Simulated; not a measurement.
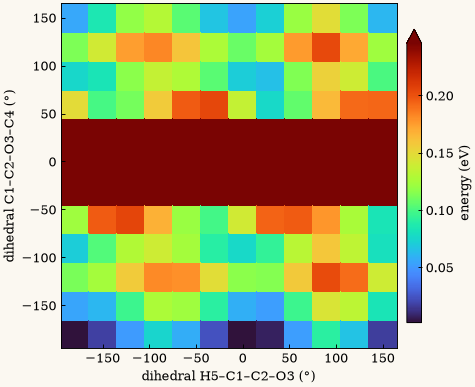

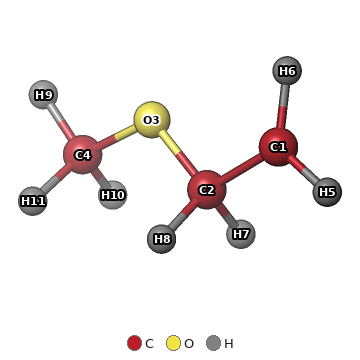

Energy landscape of C₃H₇O, SMILES [CH2]COC, spin multiplicity 2. First axis: dihedral H5–C1–C2–O3. Second axis: dihedral C1–C2–O3–C4. Nothing is relaxed (all other coordinates rigid). The scan uses a 12 × 12 grid. Energies are in eV, from the relaxed molecule at the same level. Energies and slopes of some neighbouring points disagree (a jump in structure or state, or too coarse a mesh). Computed with UKS CAM-B3LYP-D4/def2-SVP.

In the figure: one coloured cell a grid point, one colour for all values above the top of the scale. The second picture is the structure at the lowest point.

Question: Summarise what can be read from the map.

Answer: The lowest grid point is at dihedral H5–C1–C2–O3 = −180°, dihedral C1–C2–O3–C4 = −180°, 0.0017 eV from the relaxed molecule at the same level. Some other grid points that lie below all their computed neighbours, which need not make them true minima: dihedral H5–C1–C2–O3 = 0°, dihedral C1–C2–O3–C4 = −180° (0.0008 eV higher); dihedral H5–C1–C2–O3 = 30°, dihedral C1–C2–O3–C4 = 90° (0.064 eV higher); dihedral H5–C1–C2–O3 = −180°, dihedral C1–C2–O3–C4 = −90° (0.069 eV higher). The highest grid point, dihedral H5–C1–C2–O3 = 0°, dihedral C1–C2–O3–C4 = 0°, lies 0.681 eV above the lowest. At the highest point the unbonded atoms C4···H5 come to 1.99 Å, against 4.54 Å at the lowest; the sum of their van der Waals radii is about 3.0 Å.

The input of one point:

```yaml
crystal:
  periodic: [false, false, false]
  atoms:
    - { symbol: C, position_ang: [-1.194553, 1.374272, -0.683797] }
    - { symbol: C, position_ang: [-0.478481, 0.41593, 0.185421] }
    - { symbol: O, position_ang: [-0.783389, 0.662317, 1.527026] }
    - { symbol: C, position_ang: [-0.144595, -0.20299, 2.412442] }
    - { symbol: H, position_ang: [-1.06365, 1.316243, -1.765315] }
    - { symbol: H, position_ang: [-1.924794, 2.063651, -0.257404] }
    - { symbol: H, position_ang: [-0.7376, -0.632206, -0.092314] }
    - { symbol: H, position_ang: [0.62477, 0.489281, 0.021605] }
    - { symbol: H, position_ang: [-0.442663, 0.072532, 3.433218] }
    - { symbol: H, position_ang: [-0.427664, -1.260285, 2.237543] }
    - { symbol: H, position_ang: [0.959218, -0.133416, 2.33774] }
magnetization:
  spin_polarized: true
  initial_magnetization: 1
basis:
  gaussian: { orbitals: def2-SVP }
hamiltonian:
  xc: { name: CAM-B3LYP }
  dispersion: d4
output:
  forces: true
```

Each point was launched as `dft run input.yaml --threads 1 --pin off --max-ram 2560MiB --backend cpu --events-out ev --progress --plain --runs-dir out`. Time for the 144 points that were run: 15 min on 1 thread of Arm Neoverse V1 (shared host).
